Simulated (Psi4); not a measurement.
# P2H4 (diphosphine): r2SCAN/cc-pVTZ-DK (sfX2C, sweep point 2)

What is the vertical ionisation energy of P2H4 (diphosphine) at r2SCAN/cc-pVTZ-DK (sfX2C, sweep point 2)? 

Program for the calculation: Psi4 1.11.

## 1. The molecule

P2H4 has 6 atoms, charge 0, and is taken as a singlet. SMILES: `PP`. Geometry: relaxed at PBE0-D4/def2-TZVP. This is one conformer, not always the lowest.

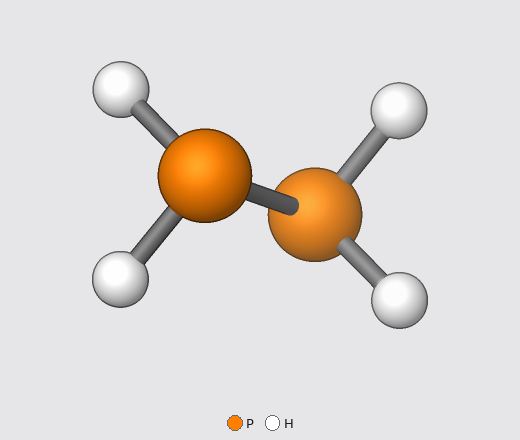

Viewed from a chosen angle; phosphorus orange, hydrogen white.

## 2. A single-point energy at r2SCAN/cc-pVTZ-DK (sfX2C, sweep point 2)

File input.inp:

```
memory 1.6 GB

molecule m {
  0 1
  P      0.365100    -1.048800    -0.082300
  P     -0.365200     1.049100     0.078100
  H     -0.497000    -1.521600     0.945000
  H     -0.572100    -1.392900    -1.094900
  H      0.502800     1.524600    -0.942900
  H      0.566400     1.389600     1.097000
  symmetry c1
}

set basis cc-pVTZ-DK
set puream true
set scf_type pk
set dft_radial_points 99
set dft_spherical_points 590
set relativistic x2c

e, wfn = energy('r2scan', return_wfn=True)
print_variables()
```

The run is started by

```bash
$ psi4 -i input.inp -o input.out -n 1
```

input.out:

```text
Psi4 1.11 release

Relativistic analytic gradients are not implemented yet, re-routing to finite differences.

   => Loading Basis Set <=

    Name: CC-PVTZ-DK
    Role: ORBITAL
    Keyword: BASIS

         ---------------------------------------------------------
                                   SCF
                              RKS Reference
                        1 Threads,   1525 MiB Core
         ---------------------------------------------------------

  ==> Geometry <==

    Molecular point group: c1
    Full point group: C1

    Geometry (in Angstrom), charge = 0, multiplicity = 1:

       Center              X                  Y                   Z               Mass
    ------------   -----------------  -----------------  -----------------  -----------------
         P            0.365145417507    -1.048936252521    -0.080392464712    30.973761998420
         P           -0.365154582493     1.048963747479     0.080007535288    30.973761998420
         H           -0.496954582493    -1.521736252521     0.946907535288     1.007825032230
         H           -0.572054582493    -1.393036252521    -1.092992464712     1.007825032230
         H            0.502845417507     1.524463747479    -0.940992464712     1.007825032230
         H            0.566445417507     1.389463747479     1.098907535288     1.007825032230

  Running in c1 symmetry.

  Rotational constants: A =      2.15258  B =      0.19476  C =      0.19342 [cm^-1]
  Rotational constants: A =  64532.86850  B =   5838.88252  C =   5798.62070 [MHz]
  Nuclear repulsion =   88.619053933149516

  Charge       = 0
  Multiplicity = 1
  Electrons    = 34
  Nalpha       = 17
  Nbeta        = 17

  ==> Algorithm <==

  SCF Algorithm Type is PK.
  DIIS enabled.
  MOM disabled.
  Fractional occupation disabled.
  Guess Type is SAD.
  Energy threshold   = 1.00e-06
  Density threshold  = 1.00e-06
  Integral threshold = 1.00e-12

  ==> Primary Basis <==

  Basis Set: CC-PVTZ-DK
    Blend: CC-PVTZ-DK
    Number of shells: 48
    Number of basis functions: 124
    Number of Cartesian functions: 138
    Spherical Harmonics?: true
    Max angular momentum: 3

  ==> DFT Potential <==

   => LibXC <=

    Version 7.1.2

   => Composite Functional: R2SCAN <=

    r2SCAN Meta-GGA XC Functional  (0.1021/acs.jpclett.0c02405)

    Deriv               =              1
    GGA                 =           TRUE
    Meta                =           TRUE

    Exchange Hybrid     =          FALSE
    MP2 Hybrid          =          FALSE

   => Exchange Functionals <=

    1.0000   XC_MGGA_X_R2SCAN

   => Correlation Functionals <=

    1.0000   XC_MGGA_C_R2SCAN

   => LibXC Density Thresholds  <==

    XC_MGGA_C_R2SCAN:  1.00E-15
    XC_MGGA_X_R2SCAN:  1.00E-11

   => Molecular Quadrature <=

    Radial Scheme          =       TREUTLER
    Pruning Scheme         =           NONE
    Nuclear Scheme         =       TREUTLER

    Blocking Scheme        =         OCTREE
    BS radius alpha        =              1
    Pruning alpha          =              1
    Radial Points          =             99
    Spherical Points       =            590
    Total Points           =         333260
    Total Blocks           =           2409
    Max Points             =            256
    Max Functions          =            124
    Weights Tolerance      =       1.00E-15

   => Loading Basis Set <=

    Name: (CC-PVTZ-DK AUX)
    Role: DECON
    Keyword: BASIS_RELATIVISTIC

  ==> Integral Setup <==

  Using in-core PK algorithm.
   Calculation information:
      Number of atoms:                   6
      Number of AO shells:              48
      Number of primitives:            152
      Number of atomic orbitals:       138
      Number of basis functions:       124

      Integral cutoff                 1.00e-12
      Number of threads:                 1

  Performing in-core PK
  Using 60070250 doubles for integral storage.
  We computed 674427 shell quartets total.
  Whereas there are 692076 unique shell quartets.

  ==> DiskJK: Disk-Based J/K Matrices <==

    J tasked:                  Yes
    K tasked:                   No
    wK tasked:                  No
    Memory [MiB]:             1029
    Schwarz Cutoff:          1E-12

  Cached 4.2% of DFT collocation blocks in 0.107 [GiB].

 OEINTS: Using relativistic (X2C) overlap, kinetic, and potential integrals.
         ------------------------------------------------------------
         Spin-Free X2C Integrals at the One-Electron Level (SFX2C-1e)
         ------------------------------------------------------------

  ==> X2C Options <==

    Computational Basis: CC-PVTZ-DK
    X2C Basis: (CC-PVTZ-DK AUX)
    The X2C Hamiltonian will be computed in the X2C Basis

    Comparing only 124 out of 182 elements of H_Dirac

    The 1-norm of |H_X2C - H_Dirac| is: 65.119094552189

    WARNING: The X2C and Dirac Hamiltonians have substatially different eigenvalues!
             This is probably caused by the recontraction of the basis set.

  Minimum eigenvalue in the overlap matrix is 2.7391729035E-03.
  Reciprocal condition number of the overlap matrix is 5.0819737043E-04.
    Using symmetric orthogonalization.

  ==> Pre-Iterations <==

  SCF Guess: Superposition of Atomic Densities via on-the-fly atomic UHF (no occupation information).

   -------------------------
    Irrep   Nso     Nmo
   -------------------------
     A        124     124
   -------------------------
    Total     124     124
   -------------------------

  ==> Iterations <==

                        Total Energy        Delta E     RMS |[F,P]|

   @RKS iter SAD:  -686.39927492298546   -6.86399e+02   0.00000e+00
   @RKS iter   1:  -686.62254207961723   -2.23267e-01   3.59183e-03 ADIIS/DIIS
   @RKS iter   2:  -686.64054433718763   -1.80023e-02   2.92671e-03 ADIIS/DIIS
   @RKS iter   3:  -686.70702538049045   -6.64810e-02   5.25411e-04 ADIIS/DIIS
   @RKS iter   4:  -686.71023319776623   -3.20782e-03   5.49224e-05 DIIS
   @RKS iter   5:  -686.71026611654690   -3.29188e-05   1.29193e-05 DIIS
   @RKS iter   6:  -686.71026789424889   -1.77770e-06   2.75214e-06 DIIS
   @RKS iter   7:  -686.71026797935838   -8.51095e-08   4.77705e-07 DIIS
  Energy and wave function converged.

  ==> Post-Iterations <==

   Electrons on quadrature grid:
      Ntotal   =   33.9999999624 ; deviation = -3.763e-08

    Orbital Energies [Eh]
    ---------------------

    Doubly Occupied:

       1A    -76.983956     2A    -76.983948     3A     -6.511450
       4A     -6.511404     5A     -4.621213     6A     -4.620956
       7A     -4.620872     8A     -4.620845     9A     -4.616921
      10A     -4.616880    11A     -0.654057    12A     -0.556520
      13A     -0.387426    14A     -0.340560    15A     -0.321332
      16A     -0.303976    17A     -0.222030

    Virtual:

      18A     -0.027571    19A     -0.001629    20A      0.005121
      21A      0.005611    22A      0.059046    23A      0.174194
      24A      0.180169    25A      0.184643    26A      0.188584
      27A      0.193123    28A      0.233306    29A      0.255661
      30A      0.270268    31A      0.291136    32A      0.318268
      33A      0.355215    34A      0.379560    35A      0.419703
      36A      0.448297    37A      0.461783    38A      0.472146
      39A      0.520712    40A      0.567338    41A      0.567442
      42A      0.574075    43A      0.597168    44A      0.751386
      45A      0.778939    46A      0.840469    47A      0.854155
      48A      0.886336    49A      0.914542    50A      0.926886
      51A      0.964933    52A      0.987092    53A      1.086117
      54A      1.152510    55A      1.191788    56A      1.220283
      57A      1.247016    58A      1.255563    59A      1.298258
      60A      1.304583    61A      1.384264    62A      1.396064
      63A      1.415702    64A      1.420306    65A      1.443642
      66A      1.453867    67A      1.490084    68A      1.555072
      69A      1.576511    70A      1.582146    71A      1.588619
      72A      1.661258    73A      1.713946    74A      1.758805
      75A      1.772867    76A      1.804132    77A      1.833718
      78A      1.879472    79A      2.014033    80A      2.072954
      81A      2.085523    82A      2.128564    83A      2.225811
      84A      2.420207    85A      2.436528    86A      2.659285
      87A      2.670112    88A      2.822313    89A      2.881832
      90A      3.007897    91A      3.282467    92A      3.282606
      93A      3.301473    94A      3.366187    95A      3.368917
      96A      3.421448    97A      3.466316    98A      3.508703
      99A      3.573640   100A      3.624835   101A      3.650121
     102A      3.689133   103A      3.713331   104A      3.782551
     105A      3.789399   106A      3.806934   107A      3.814873
     108A      3.823680   109A      4.043528   110A      4.066656
     111A      4.083817   112A      4.120899   113A      4.156008
     114A      4.158926   115A      4.251409   116A      4.257007
     117A      4.279855   118A      4.334834   119A      4.401338
     120A      4.402963   121A      4.874431   122A      4.909613
     123A      5.573602   124A      5.663065

    Final Occupation by Irrep:
              A
    DOCC [    17 ]
    NA   [    17 ]
    NB   [    17 ]

  @RKS Final Energy:  -686.71026797935838

   => Energetics <=

    Nuclear Repulsion Energy =             88.6190539331495160
    One-Electron Energy =               -1125.1035710222622583
    Two-Electron Energy =                 397.8395656620001546
    DFT Exchange-Correlation Energy =     -48.0653165522456334
    Empirical Dispersion Energy =           0.0000000000000000
    VV10 Nonlocal Energy =                  0.0000000000000000
    Total Energy =                       -686.7102679793583775

Computation Completed

Properties will be evaluated at   0.000000,   0.000000,   0.000000 [a0]

Properties computed using the SCF density matrix

 Multipole Moments:

 ------------------------------------------------------------------------------------
     Multipole            Electronic (a.u.)      Nuclear  (a.u.)        Total (a.u.)
 ------------------------------------------------------------------------------------

 L = 1.  Multiply by 2.5417464519 to convert [e a0] to [Debye]
 Dipole X            :         -0.0001969            0.0002725            0.0000756
 Dipole Y            :          0.0007593           -0.0008175           -0.0000582
 Dipole Z            :         -0.0101636            0.0114446            0.0012809
 Magnitude           :                                                    0.0012845

 ------------------------------------------------------------------------------------

	total time  =         53 seconds =       0.88 minutes

  Variable Map:
  ----------------------------------------------------------------------------
  "CURRENT ENERGY"              =>    -686.710267979358
  "CURRENT REFERENCE ENERGY"    =>    -686.710267979358
  "DD SOLVATION ENERGY"         =>       0.000000000000
  "DFT FUNCTIONAL TOTAL ENERGY" =>    -686.710267979358
  "DFT TOTAL ENERGY"            =>    -686.710267979358
  "DFT VV10 ENERGY"             =>       0.000000000000
  "DFT XC ENERGY"               =>     -48.065316552246
  "GRID ELECTRONS ALPHA"        =>      16.999999981187
  "GRID ELECTRONS BETA"         =>      16.999999981187
  "GRID ELECTRONS TOTAL"        =>      33.999999962373
  "NUCLEAR REPULSION ENERGY"    =>      88.619053933150
  "ONE-ELECTRON ENERGY"         =>   -1125.103571022262
  "PCM POLARIZATION ENERGY"     =>       0.000000000000
  "PE ENERGY"                   =>       0.000000000000
  "SCF ITERATION ENERGY"        =>    -686.710267979358
  "SCF ITERATIONS"              =>       7.000000000000
  "SCF TOTAL ENERGY"            =>    -686.710267979358
  "TWO-ELECTRON ENERGY"         =>     397.839565662000
  "XC GRID RADIAL POINTS"       =>      99.000000000000
  "XC GRID SPHERICAL POINTS"    =>     590.000000000000
  "XC GRID TOTAL POINTS"        =>  333260.000000000000

  Array Variable Map:
  ----------------------------------------------------------------------------
  "CURRENT DIPOLE"              =>       0.000075618172 ... 0.001280920699 1 by 3
  "SCF DIPOLE"                  =>       0.000075618172 ... 0.001280920699 1 by 3
  "SCF TOTAL ENERGIES"          =>    -686.399274922985 ... -686.710267979358 1 by 8

    Psi4 run time: 0:00:53.45
```

Wall time 55 s (1 thread of Intel Xeon Platinum 8259CL at 2.50GHz (Skylake/Cascade Lake), shared host); peak memory 0.99 GiB.

(Continued in part 2 of 2.)
